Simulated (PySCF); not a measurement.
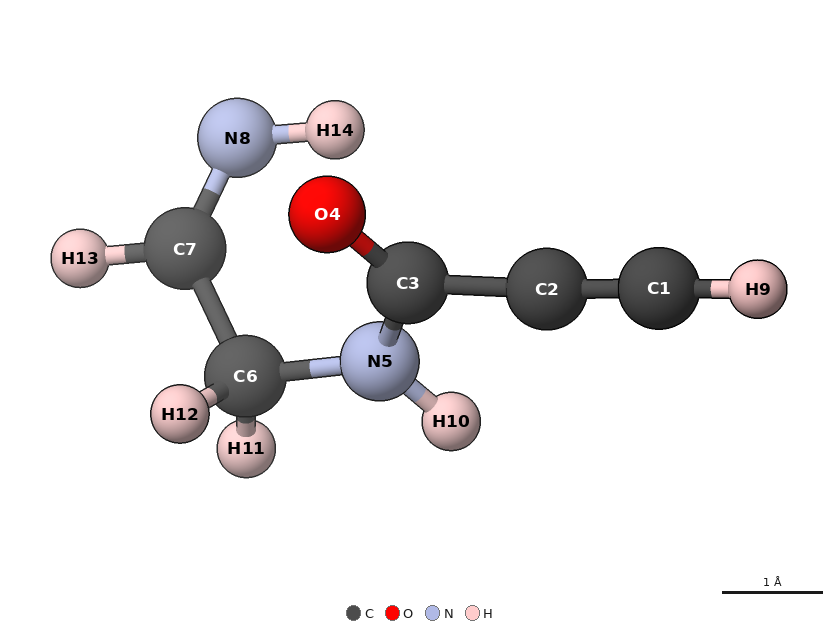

Numbered structure. Geometry: an image of a reaction path computed with GFN2-xTB, not a minimum.

### How are the neighbours of atom 3 arranged?

C3 has 3 neighbours (C2 at 1.45, O4 at 1.21, N5 at 1.36 Å); the arrangement is trigonal planar.

### What is the geometry at N5?

N5 has 3 neighbours (C3 at 1.36, C6 at 1.45, H10 at 1.01 Å); the arrangement is trigonal planar.

### What is the geometry at C1?

C1 has 2 neighbours (C2 at 1.20, H9 at 1.05 Å); the arrangement is linear.

### Describe the coordination of atom 6.

C6 has 4 neighbours (N5 at 1.45, C7 at 1.52, H11 at 1.09, H12 at 1.10 Å); the arrangement is tetrahedral.

### What is the dihedral angle N5–C6–C7–N8?

9° in size, that is syn (eclipsed).

Run time: the PBE0/pcSseg-1 NMR shielding run behind this (14 atoms in its input) took 16 s on one thread of Arm Neoverse V1, with a peak memory of 0.76 GiB. The host was shared with other jobs, which can slow a run.
